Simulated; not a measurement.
# CH5BO2Si: what the fields show

```yaml
atoms:
  - { symbol: O, position_ang: [-2.2885, -0.3484, 1.3206] }
  - { symbol: C, position_ang: [-1.8974, -0.2043, 0.1819] }
  - { symbol: Si, position_ang: [-0.3459, 0.8933, -0.2635] }
  - { symbol: B, position_ang: [1.2565, -0.3515, -0.4223] }
  - { symbol: O, position_ang: [2.2630, -0.2255, 0.4741] }
  - { symbol: H, position_ang: [-2.4210, -0.7406, -0.6639] }
  - { symbol: H, position_ang: [-0.2105, 1.9498, 0.7848] }
  - { symbol: H, position_ang: [-0.6308, 1.5180, -1.5996] }
  - { symbol: H, position_ang: [1.3001, -1.2035, -1.2845] }
  - { symbol: H, position_ang: [2.9771, -0.8681, 0.3432] }
```

These are results of RKS B3LYP-D4/cc-pVDZ, not measurements.

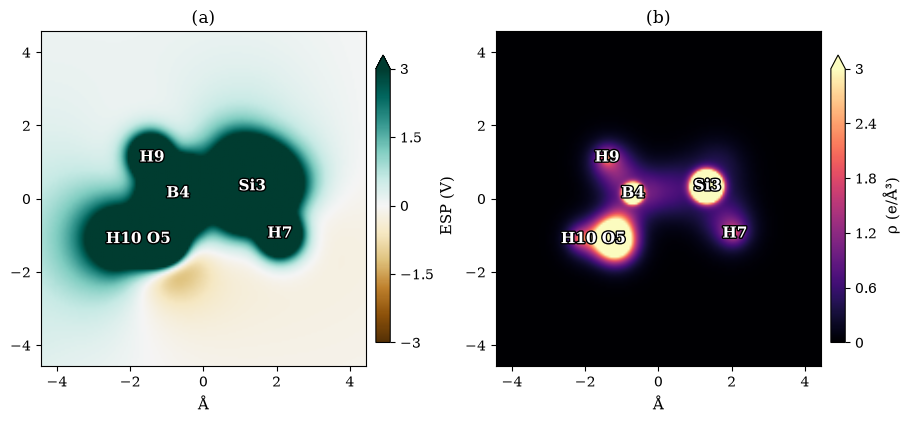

Figure 1. (a) molecular electrostatic potential; (b) total electron density on the plane of atoms Si3, B4 and H9.

### Describe what can be read from this map.

Atoms in the plane: Si, B, O and H. B–O (1.35 Å): the density is about 2.1 e/Å³ at the midpoint. Si–B (2.04 Å): ρ at the midpoint is about 0.77 e/Å³. O–H (0.97 Å): ρ at the midpoint is about 3.7 e/Å³. B–H (1.21 Å): ρ at the midpoint is about 1.2 e/Å³. In this plane, outside the dense part of the molecule, the potential is most negative (−1.2 V) near O5.

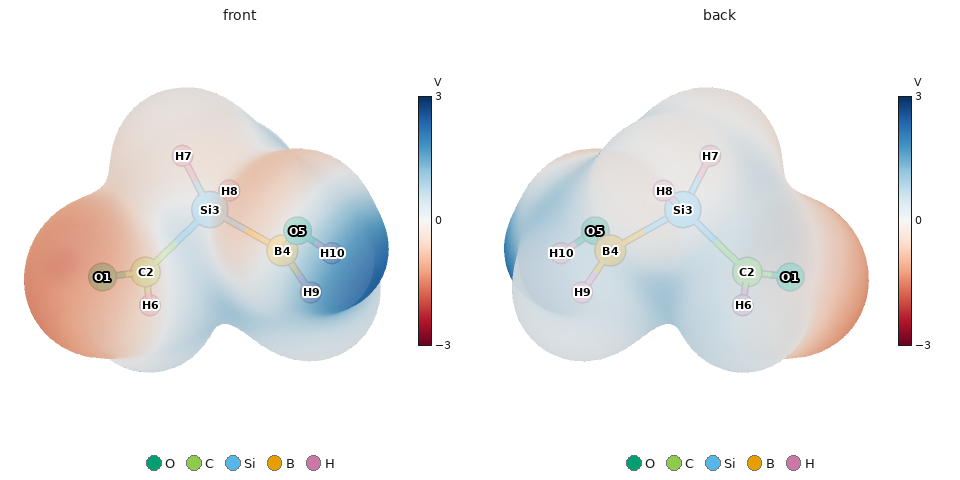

Figure 2. The molecular electrostatic potential painted on the density surface at 0.001 e/bohr³, seen from the front and from behind; red is negative and blue positive.

### Describe the electrostatic potential map.

The most negative region (about −1.5 V, or −35 kcal/mol for a unit charge) lies over O1, the most positive (about +2.4 V, or +55 kcal/mol for a unit charge) over H10. O1 is a likely acceptor of a hydrogen bond.

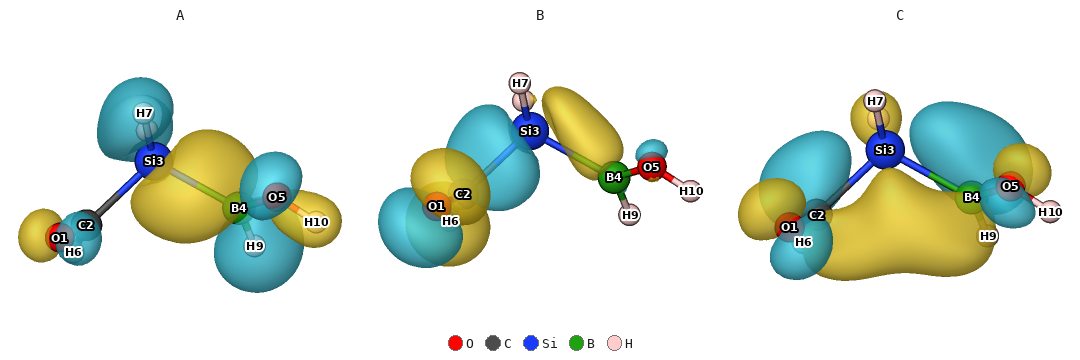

Figure 3. Three frontier orbitals at ±0.1 Å⁻³ᐟ² (yellow and cyan are the two phases), in no order.

### Order the three orbitals by energy and name them.

A is the HOMO−1 (−7.89 eV). Its weight (Hirshfeld) is mainly on Si3 (about 30 %), B4 (about 30 %), H9 (about 15 %) and O5 (about 10 %). B is the HOMO (−6.33 eV). Its weight (Hirshfeld) is mainly on O1 (about 50 %), C2 (about 20 %), Si3 (about 15 %) and H6 (about 10 %). C is the LUMO (−1.70 eV). It lies mainly on B4 (about 25 %), C2 (about 20 %), O1 (about 15 %), Si3 (about 15 %) and O5 (about 10 %).

### What is the HOMO–LUMO gap?

4.63 eV between the orbital energies.

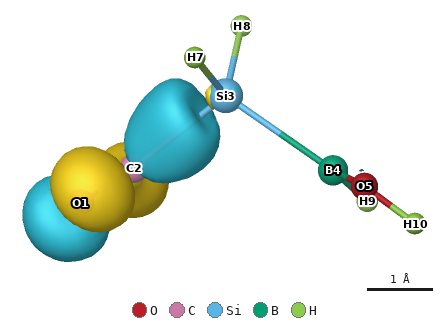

Figure 4. One frontier orbital at ±0.2 Å⁻³ᐟ² (yellow and cyan are the two phases), seen at a tilt.

### Which orbital is it: HOMO or LUMO?

The HOMO, at −6.33 eV. By Hirshfeld shares it lies mainly on O1 (about 50 %), C2 (about 20 %), Si3 (about 15 %) and H6 (about 10 %).

Cost: the B3LYP-D4/cc-pVDZ relaxation behind this (10 atoms in its input) took 89 s (wall time) on 2 threads of Intel Xeon Platinum 8488C (Sapphire Rapids), with a peak memory of 0.23 GiB. Command: `dft run input.yaml --threads 2 --pin off --max-ram 3072MiB --backend cpu --events-out ev --progress --plain --runs-dir out`. The host was shared, and the program was a development build.
